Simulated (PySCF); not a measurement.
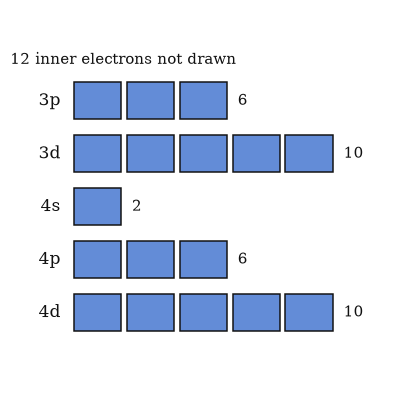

Figure 1. The outer shells of the nominal configuration: a box for each of the 2l + 1 orbitals, shaded by the share of the shell that is filled, with the electron count at the right.

# Atomic calculation for Ag⁺

System: Ag⁺, configuration 1s2 2s2 2p6 3s2 3p6 3d10 4s2 4p6 4d10, multiplicity 1.
Method: unrestricted PBE0, jorge-DZP-DKH, spin-free X2C-1e, Gaussian nucleus (PySCF).

**Input file**
```python
from pyscf import gto, scf, dft, mp, cc
import basis_set_exchange as bse
mol = gto.M(atom="Ag 0 0 0", charge=1, spin=0, symmetry="D2h",
            basis=gto.basis.parse(bse.get_basis("jorge-DZP-DKH", elements=["Ag"], fmt="nwchem", header=False)),
            nucmod="G")
mf = dft.UKS(mol, xc="PBE0").sfx2c1e()
mf.irrep_nelec = {'Ag': (8, 8), 'B1g': (2, 2), 'B2g': (2, 2), 'B3g': (2, 2), 'B1u': (3, 3), 'B2u': (3, 3), 'B3u': (3, 3)}
mf.kernel()
```

The script is an equivalent of what the driver set up; the driver started from orbitals of its own, so the log can be shorter than this script's would be, and it computed the properties (radii, ⟨L²⟩, response) afterwards. It also set what the script leaves out: hgrid = 0.8. It held the occupations shell by shell, which the script's counts by irreducible representation don't always enforce.

Hardware: 1 thread of Intel Xeon @ 2.50GHz, 54 GiB of memory available, shared host.

Launched within a batch (the task file carries these settings):
```bash
OMP_NUM_THREADS=1 python <driver script> TASK.json OUT
```

**Log (extracts)**
```
damping factor = 0
level_shift factor = 0
DIIS = <class 'pyscf.scf.diis.CDIIS'>
diis_start_cycle = 1
diis_space = 10
diis_damp = 0
SCF conv_tol = 1e-09
SCF conv_tol_grad = None
number electrons alpha = 23  beta = 23
XC functionals = PBE0
    C. Adamo and V. Barone.,  J. Chem. Phys. 110, 6158 (1999)
    M. Ernzerhof and G. E. Scuseria.,  J. Chem. Phys. 110, 5029 (1999)
cycle= 1 E= -5313.73569283719  delta_E= -0.128  |g|= 0.415  |ddm|= 0.592
cycle= 2 E= -5313.75252228315  delta_E= -0.0168  |g|=  0.2  |ddm|= 0.315
cycle= 3 E= -5313.76437626893  delta_E= -0.0119  |g|= 0.0231  |ddm|= 0.14
cycle= 4 E= -5313.76455543389  delta_E= -0.000179  |g|= 2.59e-05  |ddm|= 0.0151
cycle= 5 E= -5313.76455543396  delta_E= -7.37e-11  |g|= 3.47e-06  |ddm|= 1.47e-05
converged SCF energy = -5313.76455543396  <S^2> = -2.1316282e-14  2S+1 = 1
```

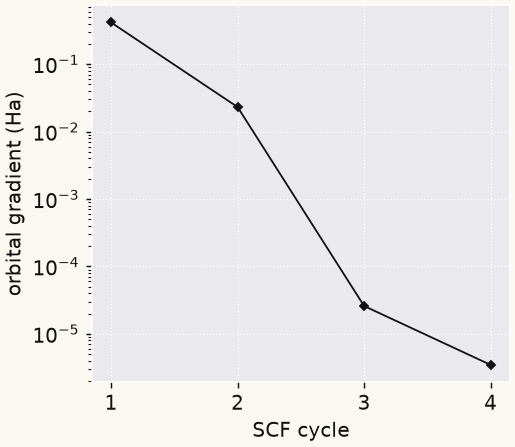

Figure 2. Convergence: orbital gradient against the SCF cycle. The residual falls at every step. It goes from 0.41 to 3.5×10⁻⁶ in 4 steps.

**Outcome**

| quantity | value |
| --- | --- |
| outcome | converged |
| total energy | −5313.7646 hartree |
| SCF iterations | 5 |

**What is odd here**

One thing in this input was made odd on purpose: grid misses charge; radial grid too coarse. The program ran to the end. Its numbers are those of this setting; this run alone doesn't show how far the oddity moves them.

The PySCF run behind this took 0.2 s on one thread of Intel Xeon Platinum 8259CL. The machine was shared, so the time is rough. Work shared with other runs, such as the integrals, isn't counted.
